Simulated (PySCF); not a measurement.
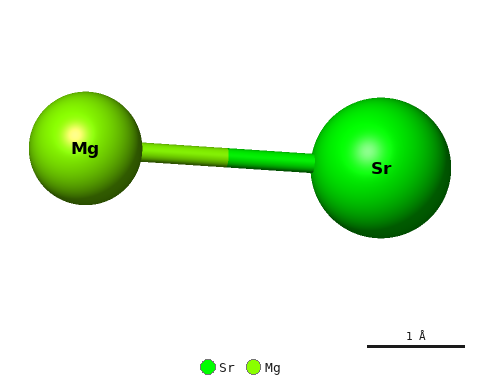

A diatomic species, drawn at its PBE/STO-3G (UKS) bond length. Charge +1, doublet. Singly occupied orbitals: σ↑. Program: PySCF 2.14.0; non-relativistic.

Give the equilibrium distance, the harmonic wavenumber and the dissociation energy to ground-configuration atoms with CCSD(T)/STO-3G (ROHF); CCSD/STO-3G (ROHF); MP2/STO-3G (ROHF); PBE/STO-3G (UKS); PBE0/STO-3G (UKS); PBEsol/STO-3G (UKS); r2SCAN/STO-3G (UKS); revPBE/STO-3G (UKS); wB97X/STO-3G (UKS).

The species is MgSr(+).

```json
{"level": "CCSD(T)/STO-3G (ROHF)", "r_e (Å)": "3.093", "ω_e (cm⁻¹)": "285", "D_e (eV)": "1.98"}
{"level": "CCSD/STO-3G (ROHF)", "r_e (Å)": "3.093", "ω_e (cm⁻¹)": "285", "D_e (eV)": "1.97"}
{"level": "MP2/STO-3G (ROHF)", "r_e (Å)": "3.102", "ω_e (cm⁻¹)": "281", "D_e (eV)": "2.10"}
{"level": "PBE/STO-3G (UKS)", "r_e (Å)": "3.124", "ω_e (cm⁻¹)": "264", "D_e (eV)": "2.77"}
{"level": "PBE0/STO-3G (UKS)", "r_e (Å)": "3.105", "ω_e (cm⁻¹)": "273", "D_e (eV)": "2.64"}
{"level": "PBEsol/STO-3G (UKS)", "r_e (Å)": "3.107", "ω_e (cm⁻¹)": "269", "D_e (eV)": "2.84"}
{"level": "r2SCAN/STO-3G (UKS)", "r_e (Å)": "3.113", "ω_e (cm⁻¹)": "274", "D_e (eV)": "2.49"}
{"level": "revPBE/STO-3G (UKS)", "r_e (Å)": "3.134", "ω_e (cm⁻¹)": "263", "D_e (eV)": "2.70"}
{"level": "wB97X/STO-3G (UKS)", "r_e (Å)": "3.096", "ω_e (cm⁻¹)": "276", "D_e (eV)": "2.51"}
```
